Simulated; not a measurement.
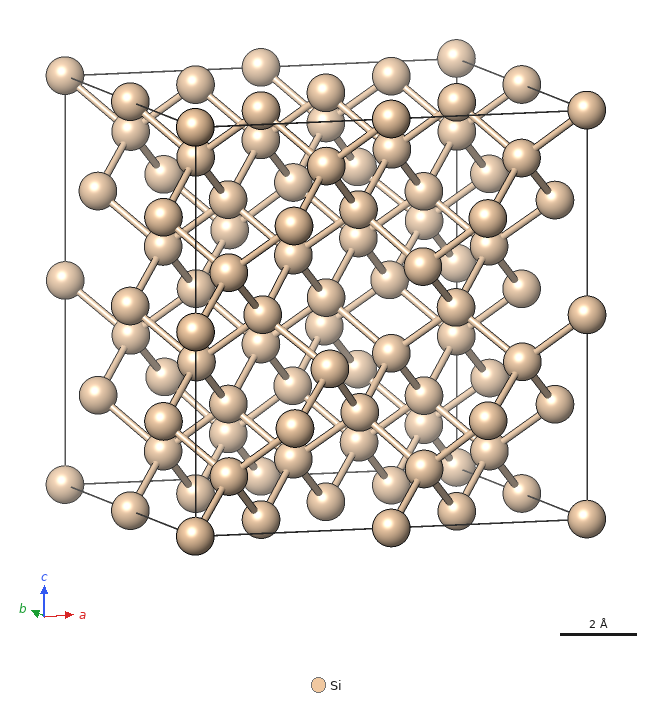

Figure 1. The structure as given in the input (ball-and-stick view of the cell of the calculation, seen slightly off an axis). An atom can appear more than once, as a periodic image. Near neighbours in the periodic cell (some may lie outside the picture): Si has 4 Si at 2.34 to 2.39 Å; Si has 3 Si at 2.34 to 2.37 Å.

Si (charge +1): nudged elastic band (part 1 of 4)

- system: Si (defect cell, 63 atoms in the cell, total charge +1)
- method: DFT PBE, scalar-relativistic, plane waves, PAW, PAW set soft_1, spin-polarised

One setting was made poor on purpose. It belongs to a series of runs on one base structure; here: band between the two ends.

Input:
```yaml
crystal:
  lattice:
    - [10.86, 0.0, 0.0]
    - [0.0, 10.86, 0.0]
    - [0.0, 0.0, 10.86]
  atoms:
    - { symbol: Si, position: [0.49976197, -1.287e-05, -0.00032086] }
    - { symbol: Si, position: [0.62542961, 0.12577369, 0.12279664] }
    - { symbol: Si, position: [0.75034213, 0.25031462, -0.00176345] }
    - { symbol: Si, position: [0.87529856, 0.37514144, 0.12454471] }
    - { symbol: Si, position: [0.74805306, 0.00260011, 0.25110873] }
    - { symbol: Si, position: [0.87635961, 0.12544958, 0.3742988] }
    - { symbol: Si, position: [-0.00114989, -0.00072654, 0.00056531] }
    - { symbol: Si, position: [0.12685164, 0.12582854, 0.12523717] }
    - { symbol: Si, position: [0.25021841, 0.24972743, -0.00092782] }
    - { symbol: Si, position: [0.37389258, 0.37387082, 0.12583994] }
    - { symbol: Si, position: [0.49890785, 0.4988877, 0.00074442] }
    - { symbol: Si, position: [0.62609221, 0.62674804, 0.12486863] }
    - { symbol: Si, position: [0.74974484, 0.75077549, -0.00093519] }
    - { symbol: Si, position: [0.87401534, 0.87399089, 0.12606517] }
    - { symbol: Si, position: [0.25366584, -0.00049176, 0.25321557] }
    - { symbol: Si, position: [0.3835986, 0.12174471, 0.37817066] }
    - { symbol: Si, position: [0.50221728, 0.24893874, 0.25084843] }
    - { symbol: Si, position: [0.62545949, 0.37695663, 0.37394494] }
    - { symbol: Si, position: [0.75035952, 0.50150434, 0.24935851] }
    - { symbol: Si, position: [0.87453138, 0.62701883, 0.37389372] }
    - { symbol: Si, position: [0.62140774, 0.12273599, 0.61814641] }
    - { symbol: Si, position: [0.7480032, 0.24856444, 0.4971506] }
    - { symbol: Si, position: [0.87395231, 0.37358723, 0.62573091] }
    - { symbol: Si, position: [0.74607979, -0.00103128, 0.74613717] }
    - { symbol: Si, position: [0.87444127, 0.12581699, 0.87259348] }
    - { symbol: Si, position: [-0.00037359, 0.4998124, -9.589e-05] }
    - { symbol: Si, position: [0.12497189, 0.6251896, 0.12434866] }
    - { symbol: Si, position: [0.24940895, 0.74992253, -0.00056082] }
    - { symbol: Si, position: [0.37465203, 0.87513867, 0.12442423] }
    - { symbol: Si, position: [0.00119232, 0.2501132, 0.24955416] }
    - { symbol: Si, position: [0.12684046, 0.37446016, 0.37384831] }
    - { symbol: Si, position: [0.2502559, 0.50066151, 0.24999854] }
    - { symbol: Si, position: [0.37505886, 0.62559824, 0.37560434] }
    - { symbol: Si, position: [0.49847644, 0.75272319, 0.25235097] }
    - { symbol: Si, position: [0.62191378, 0.88110383, 0.37664932] }
    - { symbol: Si, position: [-0.00015822, -3.811e-05, 0.49975935] }
    - { symbol: Si, position: [0.12606436, 0.12394401, 0.62390103] }
    - { symbol: Si, position: [0.25348072, 0.24668296, 0.50028947] }
    - { symbol: Si, position: [0.37462884, 0.37532154, 0.62468542] }
    - { symbol: Si, position: [0.49973208, 0.50001729, 0.49977261] }
    - { symbol: Si, position: [0.62403469, 0.62551141, 0.62440397] }
    - { symbol: Si, position: [0.74630433, 0.75339475, 0.50080398] }
    - { symbol: Si, position: [0.87491754, 0.87511197, 0.62462909] }
    - { symbol: Si, position: [0.25112628, -0.00070903, 0.74851867] }
    - { symbol: Si, position: [0.37505148, 0.12414938, 0.87413983] }
    - { symbol: Si, position: [0.49845388, 0.24728455, 0.74692534] }
    - { symbol: Si, position: [0.6260747, 0.37475637, 0.87293112] }
    - { symbol: Si, position: [0.74972433, 0.50062092, 0.74899605] }
    - { symbol: Si, position: [0.87535671, 0.62512226, 0.87458357] }
    - { symbol: Si, position: [0.00090331, 0.75079139, 0.25042605] }
    - { symbol: Si, position: [0.12609803, 0.8758576, 0.37577407] }
    - { symbol: Si, position: [-0.00113129, 0.49907489, 0.50045368] }
    - { symbol: Si, position: [0.12517004, 0.62547481, 0.62480183] }
    - { symbol: Si, position: [0.25111582, 0.75122703, 0.50041199] }
    - { symbol: Si, position: [0.37884955, 0.87717676, 0.62265695], spin: 0.17 }
    - { symbol: Si, position: [0.00086052, 0.24928173, 0.74894635] }
    - { symbol: Si, position: [0.12495948, 0.37539632, 0.87453078] }
    - { symbol: Si, position: [0.24941358, 0.50033208, 0.74985499] }
    - { symbol: Si, position: [0.37445814, 0.62477267, 0.87494985] }
    - { symbol: Si, position: [0.49933118, 0.74998272, 0.74973184] }
    - { symbol: Si, position: [0.62404486, 0.87535509, 0.87416572] }
    - { symbol: Si, position: [-3.83e-06, 0.74992749, 0.74981696] }
    - { symbol: Si, position: [0.12517168, 0.8749139, 0.87425201] }
magnetization:
  spin_polarized: true
total_charge: 1
basis:
  ecutwfc: 250.0
kpoints:
  mp_grid: { grid: [1, 1, 1] }
hamiltonian:
  xc: pbe
  pseudopotentials: { kind: paw, paw: { folder: soft_1 } }
scf:
  occupations: { method: gaussian, width: 0.02 }
  lower_state_search: "off"
  max_iter: 71
neb:
  images: 3
  f_tol: 0.05
  max_iterations: 27
  order_check: false
  final_atoms:
    - { symbol: Si, position: [0.50013758, -0.00013758, -8.539e-05] }
    - { symbol: Si, position: [0.62190538, 0.12374665, 0.12840137] }
    - { symbol: Si, position: [0.74825226, 0.25076542, 0.00056266] }
    - { symbol: Si, position: [0.87374364, 0.37514061, 0.12485939] }
    - { symbol: Si, position: [0.74939088, 0.00022821, 0.25114566] }
    - { symbol: Si, position: [0.87512339, 0.12479956, 0.37520044] }
    - { symbol: Si, position: [0.0012486, -0.00115965, 0.0012486] }
    - { symbol: Si, position: [0.12654912, 0.12734145, 0.12654912] }
    - { symbol: Si, position: [0.24958274, 0.25041726, -0.00159848] }
    - { symbol: Si, position: [0.37265855, 0.37345088, 0.12654912] }
    - { symbol: Si, position: [0.50115965, 0.4987514, 0.0012486] }
    - { symbol: Si, position: [0.62455116, 0.62558441, 0.12557686] }
    - { symbol: Si, position: [0.75001718, 0.74998282, -0.00024947] }
    - { symbol: Si, position: [0.87441559, 0.87544884, 0.12557686] }
    - { symbol: Si, position: [0.25265861, 0.00651144, 0.25265861] }
    - { symbol: Si, position: [0.49720504, 0.00279496, 0.49720504] }
    - { symbol: Si, position: [0.49348856, 0.24734139, 0.25265861] }
    - { symbol: Si, position: [0.62190538, 0.37159863, 0.37625335] }
    - { symbol: Si, position: [0.74825226, 0.49943734, 0.24923458] }
    - { symbol: Si, position: [0.87613374, 0.62386626, 0.37595773] }
    - { symbol: Si, position: [0.62433313, 0.12408314, 0.62433313] }
    - { symbol: Si, position: [0.74939088, 0.24885434, 0.49977179] }
    - { symbol: Si, position: [0.87441559, 0.37442314, 0.62455116] }
    - { symbol: Si, position: [0.75000418, -0.00036871, 0.75000418] }
    - { symbol: Si, position: [0.87613374, 0.12404227, 0.87613374] }
    - { symbol: Si, position: [-7.556e-05, 0.50007556, -7.556e-05] }
    - { symbol: Si, position: [0.12485939, 0.62625636, 0.12485939] }
    - { symbol: Si, position: [0.24923458, 0.75174774, 0.00056266] }
    - { symbol: Si, position: [0.37625335, 0.87809462, 0.12840137] }
    - { symbol: Si, position: [-0.00159848, 0.25041726, 0.24958274] }
    - { symbol: Si, position: [0.12654912, 0.37345088, 0.37265855] }
    - { symbol: Si, position: [0.24958274, 0.50159848, 0.24958274] }
    - { symbol: Si, position: [0.37520044, 0.62487661, 0.37520044] }
    - { symbol: Si, position: [0.49977179, 0.75060912, 0.25114566] }
    - { symbol: Si, position: [0.62433313, 0.87566687, 0.37591686] }
    - { symbol: Si, position: [-8.539e-05, -0.00013758, 0.50013758] }
    - { symbol: Si, position: [0.12840137, 0.12374665, 0.62190538] }
    - { symbol: Si, position: [0.25265861, 0.24734139, 0.49348856] }
    - { symbol: Si, position: [0.37625335, 0.37159863, 0.62190538] }
    - { symbol: Si, position: [0.50013758, 0.50008539, 0.50013758] }
    - { symbol: Si, position: [0.62534706, 0.62505921, 0.62534706] }
    - { symbol: Si, position: [0.75000418, 0.74999582, 0.50036871] }
    - { symbol: Si, position: [0.87494079, 0.87465294, 0.62534706] }
    - { symbol: Si, position: [0.25114566, 0.00022821, 0.74939088] }
    - { symbol: Si, position: [0.37520044, 0.12479956, 0.87512339] }
    - { symbol: Si, position: [0.49977179, 0.24885434, 0.74939088] }
    - { symbol: Si, position: [0.62455116, 0.37442314, 0.87441559] }
    - { symbol: Si, position: [0.75001718, 0.50024947, 0.75001718] }
    - { symbol: Si, position: [0.87537938, 0.62462062, 0.87537938] }
    - { symbol: Si, position: [0.00056266, 0.75174774, 0.24923458] }
    - { symbol: Si, position: [0.12840137, 0.87809462, 0.37625335] }
    - { symbol: Si, position: [0.0012486, 0.4987514, 0.50115965] }
    - { symbol: Si, position: [0.12557686, 0.62558441, 0.62455116] }
    - { symbol: Si, position: [0.25114566, 0.75060912, 0.49977179] }
    - { symbol: Si, position: [0.37591686, 0.87566687, 0.62433313] }
    - { symbol: Si, position: [0.00056266, 0.25076542, 0.74825226] }
    - { symbol: Si, position: [0.12485939, 0.37514061, 0.87374364] }
    - { symbol: Si, position: [0.24923458, 0.49943734, 0.74825226] }
    - { symbol: Si, position: [0.37595773, 0.62386626, 0.87613374] }
    - { symbol: Si, position: [0.50036871, 0.74999582, 0.75000418] }
    - { symbol: Si, position: [0.62534706, 0.87465294, 0.87494079] }
    - { symbol: Si, position: [-0.00024947, 0.74998282, 0.75001718] }
    - { symbol: Si, position: [0.12557686, 0.87544884, 0.87441559] }
```

Command:
```bash
dft run input.yaml --threads 4 --pin off --max-ram 10240MiB --backend cpu --events-out ev --progress --plain --runs-dir out
```

Log:
```
Warning: neb: disabling space-group detection — the band's intermediate images generally break the endpoint symmetry, so no spatial operation reduces the k-mesh or symmetrises the density, except that a semilocal band can use its path's symmetry ahead of convergence; time reversal is kept, so that k and −k are solved as one point where they differ and the mesh holds both, and exact exchange and, on two spinor components, a DFT+U term hold to it where the run has them: on two components no moment then forms, and a state that bears one, which a typed moment (crystal.atoms[].spin; refused beside efield: under a hybrid functional) reaches, can lie lower, under hf by electronvolts; crystal.symmetry.detect: false (a key that needs symmetry detection or time reversal refuses this as the deck is read) with time_reversal: false beside it drops time reversal too
Warning: basis.ecutwfc = 250 eV is below the records' recommended 420 eV, and the density's cutoff is lower with it unless basis.ecutrho_ratio is high enough to keep the records' density cutoff: compare with a run at a higher cutoff
Engine: dft, aarch64-unknown-linux-gnu
Pseudopotentials: kind: paw
Pseudopotential: Si, paw, valence charge 4, recommended cutoff 420 eV (normal), [file]
Functional definition: PBE
  parameter kappa = 0.804
  parameter beta = 0.06672455060314922
  exchange = pbe_x(kappa = kappa, mu = beta*pi^2/3)
  correlation = pbe_c(beta = beta)
parallel-image band execution: 3 concurrent image workers
NEB image 0
Crystal: 63 atoms, lattice volume = 1280.824 Å³
Basis set: ecut = 250 eV, 11513 PW (Γ), exchange–correlation on 120×120×120 points (8 copies of the dense FFT grid, shifted against one another)
Bands: 189, of which v1, the nominal top of the filled ones, is band 126 counted from 1 (125 counted from 0)
Symmetry: 1 space group operations
k-points: 1
Non-local potential: Si, projectors of the file, l = 0: 2, l = 1: 2, l = 2: 1
PAW form: soft (Blöchl's): semilocal exchange-correlation on the pseudo side does not see the compensation charge
PAW one-centre angular grid: Si, 110 points (default); XC on 64 Gauss nodes
Initial density: superposition of atomic densities (chi_scale 0.1, normalization cell)
Starting moments: Σ|m| = 0.17 μB on 1 of 63 sites
Initial wavefunctions: pseudopotential atomic-orbital guess
Functional: x = pbe(κ = 0.804, μ = 0.2195149727645171), c = pbe(β = 0.06672455060314922)
SCF iter   1: F=—  HF=-40058.053651 eV  |F-HF|=—  |Δ(HF+E_count)|=         —  Δρ=2.39e-2 (↑2.39e-2 ↓2.39e-2)  dr2=2.95e1  dr2_m=6.89e-3  M=0.726 μB ∫|m|=0.733 μB  β_m=1.00  ethr=3.10e-3  ⟨swp⟩=7.0  Hψ=1904  notcnv=0  defer=50
preconditioner: auto → Resta (q_TF=auto, 2.079 Å⁻¹)  ε∞=5.2  [insulator: Δε(μ)=0.031 eV  Ē_g=8.025 eV  σ=0.020 eV  W_gap=0.73  n_scr=178 (ndim 8)  ℏωp=16.4 eV  f_vac=0.000  D(μ)=31.10/eV (n_scr^D=202)  ε∞_Penn≈5.2]
spin=Collinear: Resta preconditioning applied to the charge; magnetization (m = ρ↑ − ρ↓) channel mixes plain (no charge-response kernel on spin).
SCF iter   2: F=—  HF=-40055.036646 eV  |F-HF|=—  |Δ(HF+E_count)|=    3.02e0  Δρ=1.78e-2 (↑1.78e-2 ↓1.78e-2)  dr2=1.57e1  dr2_m=8.33e-3  M=1.000 μB ∫|m|=1.070 μB  β_m=1.00  ethr=3.10e-3  ⟨swp⟩=1.5  Hψ=439  notcnv=0  defer=53
SCF iter   3: F=—  HF=-40051.679576 eV  |F-HF|=—  |Δ(HF+E_count)|=    3.36e0  Δρ=3.33e-3 (↑3.33e-3 ↓3.03e-3)  dr2=1.68e0  dr2_m=1.28e-3  M=0.989 μB ∫|m|=1.094 μB  β_m=0.30  ethr=3.10e-3  ⟨swp⟩=2.5  Hψ=458  notcnv=0  defer=53
SCF iter   4: F=—  HF=-40051.592269 eV  |F-HF|=—  |Δ(HF+E_count)|=   8.73e-2  Δρ=1.64e-3 (↑1.64e-3 ↓1.54e-3)  dr2=2.25e-1  dr2_m=8.52e-4  M=1.000 μB ∫|m|=1.166 μB  β_m=1.00  ethr=6.69e-4  ⟨swp⟩=2.5  Hψ=454  notcnv=0  defer=110
SCF iter   5: F=—  HF=-40051.622592 eV  |F-HF|=—  |Δ(HF+E_count)|=   3.03e-2  Δρ=1.16e-3 (↑1.16e-3 ↓1.12e-3)  dr2=6.89e-2  dr2_m=1.92e-4  M=1.000 μB ∫|m|=1.201 μB  β_m=1.00  ethr=8.97e-5  ⟨swp⟩=3.5  Hψ=534  notcnv=0  defer=110
SCF iter   6: F=—  HF=-40051.692538 eV  |F-HF|=—  |Δ(HF+E_count)|=   6.99e-2  Δρ=2.78e-4 (↑2.78e-4 ↓2.56e-4)  dr2=1.05e-2  dr2_m=6.91e-5  M=1.000 μB ∫|m|=1.212 μB  β_m=1.00  ethr=2.74e-5  ⟨swp⟩=3.0  Hψ=549  notcnv=0  defer=110
SCF iter   7: F=—  HF=-40051.694349 eV  |F-HF|=—  |Δ(HF+E_count)|=   1.81e-3  Δρ=2.18e-4 (↑2.18e-4 ↓2.18e-4)  dr2=2.33e-3  dr2_m=6.05e-6  M=1.000 μB ∫|m|=1.216 μB  β_m=0.30  ethr=4.17e-6  ⟨swp⟩=2.5  Hψ=411  notcnv=0  defer=110
Mixer restart at iter 7: flushing history
spin-set hold released at iteration 7 (site moments contracting): the magnetisation degrees of freedom join the quasi-Newton model from the next iteration; the mixer history was flushed
SCF iter   8: F=—  HF=-40051.694931 eV  |F-HF|=—  |Δ(HF+E_count)|=   5.82e-4  Δρ=1.64e-4 (↑1.62e-4 ↓1.64e-4)  dr2=1.09e-3  dr2_m=3.74e-6  M=1.000 μB ∫|m|=1.215 μB  β_m=0.65  ethr=9.28e-7  ⟨swp⟩=1.5  Hψ=269  notcnv=0  defer=110
SCF iter   9: F=—  HF=-40051.696135 eV  |F-HF|=—  |Δ(HF+E_count)|=   1.20e-3  Δρ=4.23e-5 (↑4.23e-5 ↓3.53e-5)  dr2=1.37e-4  dr2_m=1.36e-6  M=1.000 μB ∫|m|=1.215 μB  β_m=0.67  ethr=4.32e-7  ⟨swp⟩=2.0  Hψ=519  notcnv=0  defer=110
SCF iter  10: F=—  HF=-40051.696233 eV  |F-HF|=—  |Δ(HF+E_count)|=   9.72e-5  Δρ=1.50e-5 (↑1.50e-5 ↓1.36e-5)  dr2=1.99e-5  dr2_m=2.49e-7  M=1.000 μB ∫|m|=1.215 μB  β_m=0.75  ethr=5.47e-8  ⟨swp⟩=2.0  Hψ=441  notcnv=0  defer=110
SCF iter  11: F=—  HF=-40051.696383 eV  |F-HF|=—  |Δ(HF+E_count)|=   1.50e-4  Δρ=6.12e-6 (↑6.12e-6 ↓4.88e-6)  dr2=2.95e-6  dr2_m=5.64e-8  M=1.000 μB ∫|m|=1.215 μB  β_m=0.84  ethr=7.94e-9  ⟨swp⟩=2.0  Hψ=629  notcnv=0  defer=110
SCF iter  12: F=—  HF=-40051.696386 eV  |F-HF|=—  |Δ(HF+E_count)|=   3.37e-6  Δρ=1.63e-6 (↑1.63e-6 ↓1.61e-6)  dr2=3.50e-7  dr2_m=8.32e-9  M=1.000 μB ∫|m|=1.215 μB  β_m=0.89  ethr=1.18e-9  ⟨swp⟩=2.0  Hψ=519  notcnv=0  defer=110
SCF iter  13: F=—  HF=-40051.696386 eV  |F-HF|=—  |Δ(HF+E_count)|=   1.39e-7  Δρ=8.98e-7 (↑8.98e-7 ↓6.02e-7)  dr2=1.18e-7  dr2_m=2.46e-9  M=1.000 μB ∫|m|=1.215 μB  β_m=0.80  ethr=3.98e-11  ⟨swp⟩=4.5  Hψ=1030  notcnv=0
iter 14 did not close the SCF: its close was put off for a magnetic moment that had not settled (scf_convergence_deferred on its scf_iter line)
SCF iter  14: F=-40051.696386 eV  HF=-40051.696386 eV  |F-HF|=1.56e-9  |Δ(HF+E_count)|=   6.89e-9  Δρ=4.72e-7 (↑4.72e-7 ↓2.46e-7)  dr2=7.01e-9  dr2_m=1.18e-9  M=1.000 μB ∫|m|=1.215 μB  β_m=0.87  ethr=3.98e-11  ⟨swp⟩=4.0  Hψ=895  notcnv=0
iter 15 did not close the SCF: its close was put off for a magnetic moment that had not settled (scf_convergence_deferred on its scf_iter line)
SCF iter  15: F=-40051.696386 eV  HF=-40051.696386 eV  |F-HF|=3.49e-10  |Δ(HF+E_count)|=   3.99e-9  Δρ=3.30e-7 (↑3.30e-7 ↓1.32e-7)  dr2=2.54e-9  dr2_m=5.74e-10  M=1.000 μB ∫|m|=1.215 μB  β_m=0.93  ethr=2.79e-12  ⟨swp⟩=1.0  Hψ=877  notcnv=0
SCF iter  16: F=-40051.696386 eV  HF=-40051.696386 eV  |F-HF|=3.20e-10  |Δ(HF+E_count)|=   2.55e-9  Δρ=1.95e-7 (↑1.95e-7 ↓6.34e-8)  dr2=9.69e-10  dr2_m=1.82e-10  M=1.000 μB ∫|m|=1.215 μB  ethr=1.01e-12  ⟨swp⟩=1.0  Hψ=948  notcnv=0
SCF 1 converged in 16 iterations: F = -40051.696386 eV  dr2 = 9.69e-10
  greatest PAW one-centre occupation: 0.675 electrons in one spin orbital (limit 2), on the Si atom at site 54 (counted from 0), in its partial waves of l = 0
NSCF: frozen V_eff on 1 k-points
NEB image 4
```

Time and hardware: the PBE path search behind this (63 atoms in its input) took 2.7 min on 4 threads of Arm Neoverse V2, with a peak memory of 2.3 GiB. The host was shared with other jobs. The program was a development build.
